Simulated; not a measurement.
SnGeH₆

Input

```
crystal:
  lattice:
    - [3.69540439, 0.0, 0.0]
    - [0.0, 3.69540439, 0.0]
    - [0.0, 0.0, 7.28730853]
  atoms:
    - { symbol: Sn, position: [0.0, 0.0, 0.5] }
    - { symbol: Ge, position: [0.0, 0.0, 0.0] }
    - { symbol: H, position: [0.5, 0.5, 0.0] }
    - { symbol: H, position: [0.5, 0.5, 0.5] }
    - { symbol: H, position: [0.5, 0.0, 0.24691689] }
    - { symbol: H, position: [0.5, 0.0, 0.75308311] }
    - { symbol: H, position: [0.0, 0.5, 0.24691689] }
    - { symbol: H, position: [0.0, 0.5, 0.75308311] }
kpoints:
  mp_grid: { grid: [6, 6, 4] }
hamiltonian:
  xc: pbesol
scf:
  occupations: { method: fermi_dirac, width: 0.03 }
relax:
  f_tol: 0.01
  cell: {}
  max_steps: 120
output:
  write_density: true
  write_potential: true
  elf: true
  volumetric_format: npy
```

Launched as:

```sh
dft run input.yaml --threads 4 --pin off --max-ram 4608MiB --backend cpu --events-out ev --progress --plain --runs-dir out
```

Below, planes, directions and counts refer to the conventional cell (a = 3.26 Å, b = 3.26 Å, c = 6.06 Å, α = 90.00°, β = 90.00°, γ = 90.00°).

The fields are those of the run's last geometry, not of the input's.

Space group P4/mmm; a cell that goes back to a database of computed crystals (as listed there, or changed since), not necessarily the ambient phase; started from the TiAlNi6-123 prototype, which need not be the ambient phase.

Level of theory: DFT, PBEsol, plane waves, PAW.

Core electrons are frozen (PAW), and the valence fields are smoothed inside the atomic spheres.

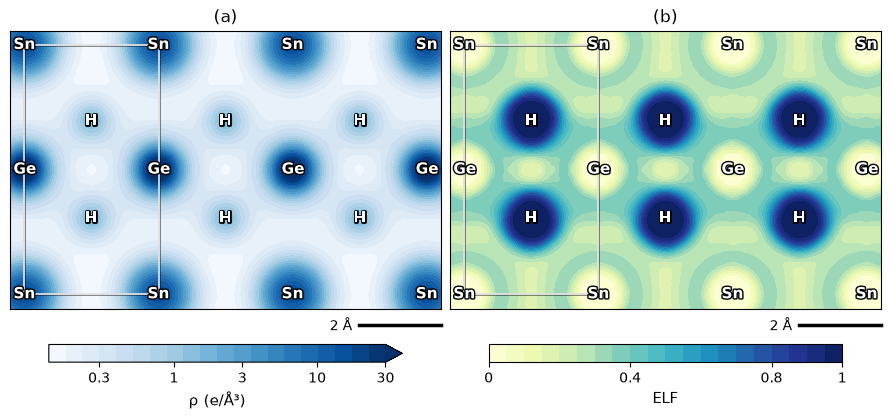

Figure 1. (a) valence electron density; (b) ELF on the (100) plane of the conventional cell.

Question: Interpret the plot.

Answer:
- The plane passes through Sn, Ge and H nuclei.
- Ge–H (2.02 Å): ρ at the midpoint is about 0.41 e/Å³; the ELF climbs to about 1 towards the hydrogen.
- Between the atoms the lowest density in this plane is 0.13 e/Å³.

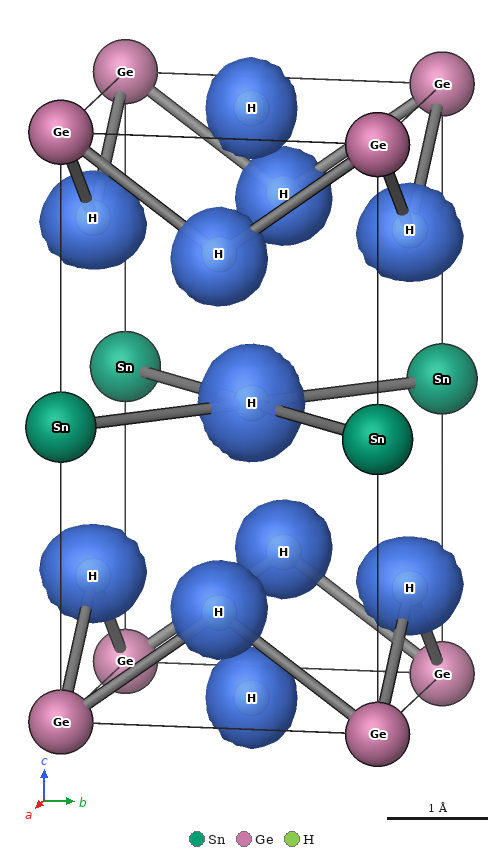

Figure 2. Isosurface of the electron localisation function at 0.9 (blue), seen slightly off an axis. Only the valence region is drawn (cores and ρ < 0.01 e/Å³ removed). Sticks mark near contacts.

Question: What do the ELF domains correspond to?

Answer: The ELF exceeds this value in six regions around hydrogen nuclei, counted in one cell of 8 atoms. Any copies at cell faces, edges or corners count once.


 Sn–H (2.30 Å): the ELF climbs to about 1 towards the hydrogen.

The PBEsol relaxation behind this (8 atoms in its input) took 15 s of wall time on 4 threads of Arm Neoverse V1, with a peak memory of 0.46 GiB. The host was shared, so the time is rough. The program was a development build.
